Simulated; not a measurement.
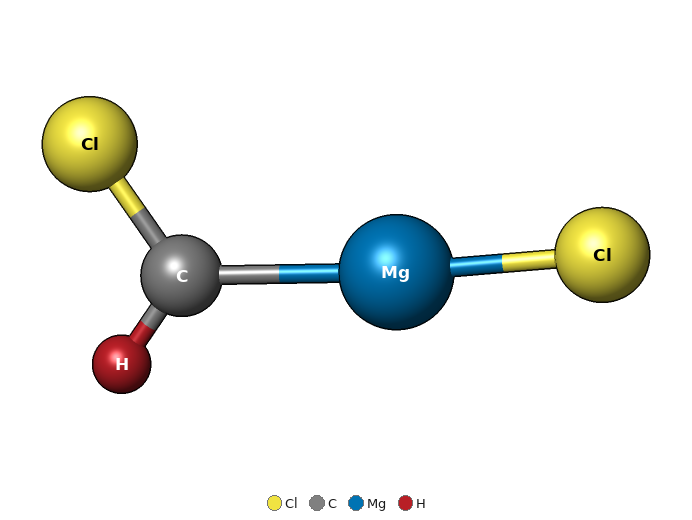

Charge +1, singlet. Computed geometry: PBE0-D4/def2-TZVP optimisation. No frequency run is at hand to confirm it as a minimum. Level of theory: RKS PBE0-D4/def2-TZVPP.

### Give the HOMO energy (Kohn–Sham orbital) at this level.

−12.60 eV.

### Give the HOMO–LUMO gap at this level.

2.47 eV.

The PBE0-D4/def2-TZVPP run behind this (5 atoms in its input) needed 2.8 s of wall time on 2 threads of Arm Neoverse V1. The host was shared with other jobs. The program was a development build.
